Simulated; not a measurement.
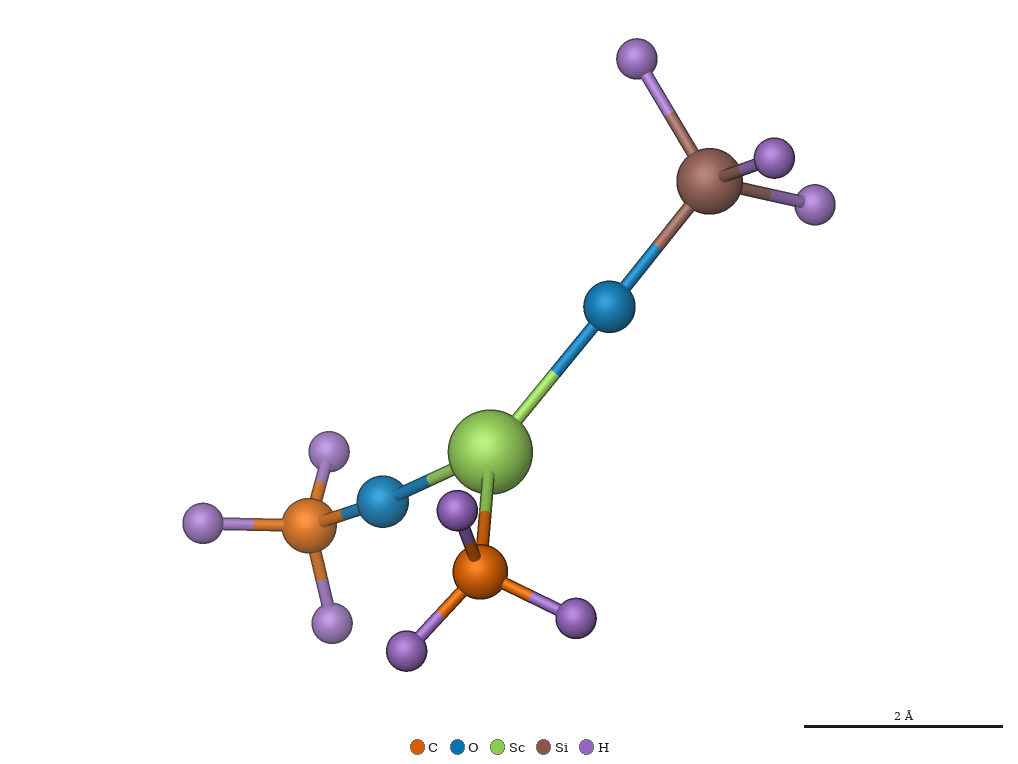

The picture shows the input geometry.

Input:

```yaml
crystal:
  periodic: [false, false, false]
  atoms:
    - {symbol: C, position_ang: [0.275136, -2.328643, 2.102671]}
    - {symbol: O, position_ang: [0.318362, -1.470701, 1.013207]}
    - {symbol: Sc, position_ang: [0.246243, -0.181715, -0.319408]}
    - {symbol: C, position_ang: [1.299936, -0.612277, -2.198819]}
    - {symbol: O, position_ang: [-0.674029, 1.477463, -0.197357]}
    - {symbol: Si, position_ang: [-1.484875, 2.876932, -0.028242]}
    - {symbol: H, position_ang: [1.286560, -2.553038, 2.460915]}
    - {symbol: H, position_ang: [-0.201248, -3.277833, 1.831063]}
    - {symbol: H, position_ang: [-0.290423, -1.890292, 2.933670]}
    - {symbol: H, position_ang: [2.018508, 0.181592, -2.444829]}
    - {symbol: H, position_ang: [0.599738, -0.652781, -3.044893]}
    - {symbol: H, position_ang: [1.851870, -1.558640, -2.193368]}
    - {symbol: H, position_ang: [-1.269067, 3.762663, -1.205938]}
    - {symbol: H, position_ang: [-1.029208, 3.604384, 1.189956]}
    - {symbol: H, position_ang: [-2.947503, 2.622886, 0.101372]}
basis:
  gaussian: {orbitals: "6-31G*"}
hamiltonian: {xc: {name: r2SCAN}, dispersion: d4}
md: {timestep: 1 fs, n_steps: 20, ensemble: nvt_nose_hoover, temperature: 500, initial_velocities: maxwell_boltzmann, seed: 752}
```

Command:

```sh
dft run in.yaml --threads 2 --pin off --events-out ev --progress --plain --max-ram 22528MiB --backend cpu
```

What the program printed (its end):

```
mean field -34888.77945364 eV, -1282.1389964573 hartree, gradient 2.2e-5 eV, S^2 0.000000; 1 other end points of the search recorded, 0 dependent functions left out
the calculation of the forces begins
reference -34888.77948259 eV, -1282.1389975209 hartree; 36, 36 occupied and 97, 97 virtual orbitals, 1637 factors
md step    20: t =    20.00 fs  T =   224.7 K  F+E_penalty+E_count = -34888.85339414 eV  E_kin = 0.377574 eV  conserved = -34888.48215989 eV  (32 SCF iters, 3 dispersion substeps)
Total energy: -34888.85342308 eV, -1282.1417147840 hartree
Atom 0 at     0.349408    -2.363391     2.163508 Å, force    -1.610101    -1.835012    -2.273985 eV/Å
Atom 1 at     0.203091    -1.559011     0.984814 Å, force     0.708034     0.413149     1.060638 eV/Å
Atom 2 at     0.273483    -0.136381    -0.255828 Å, force     0.156976    -1.226604    -0.403519 eV/Å
Atom 3 at     1.204967    -0.567081    -2.221458 Å, force    -1.604727     1.414792    -0.593969 eV/Å
Atom 4 at    -0.683636     1.460722    -0.376721 Å, force     0.007450     0.206394     0.067348 eV/Å
Atom 5 at    -1.454025     2.856913    -0.040450 Å, force    -1.036608    -0.139838     0.945124 eV/Å
Atom 6 at     1.364612    -2.475855     2.530881 Å, force     0.510981     0.412170    -0.032851 eV/Å
Atom 7 at     0.024580    -3.422964     1.805172 Å, force     0.457051     1.353523     0.967468 eV/Å
Atom 8 at    -0.327649    -2.064756     2.972700 Å, force     0.035065     0.210426    -0.015739 eV/Å
Atom 9 at     1.759923     0.416306    -2.257490 Å, force     0.051345    -0.704318    -0.218203 eV/Å
Atom 10 at     0.645422    -0.653825    -3.223741 Å, force     0.724789     0.063500     1.459385 eV/Å
Atom 11 at     1.867464    -1.394207    -2.091934 Å, force     0.928220    -0.725233    -0.172254 eV/Å
Atom 12 at    -1.276879     3.873913    -1.060713 Å, force     0.179430     0.500860    -0.598822 eV/Å
Atom 13 at    -0.908831     3.444113     1.255194 Å, force    -0.327309    -0.172511    -0.331593 eV/Å
Atom 14 at    -2.975112     2.595011     0.044744 Å, force     0.819403     0.228702     0.140970 eV/Å
Dipole moment:     0.257096    -0.068320     0.491909 e Å
```

Self-consistency was reached.

Run time: the run behind this (15 atoms in its input) needed 2 min of wall time on 2 threads of AMD EPYC 7R13. The host was shared with other jobs. The program was a development build.
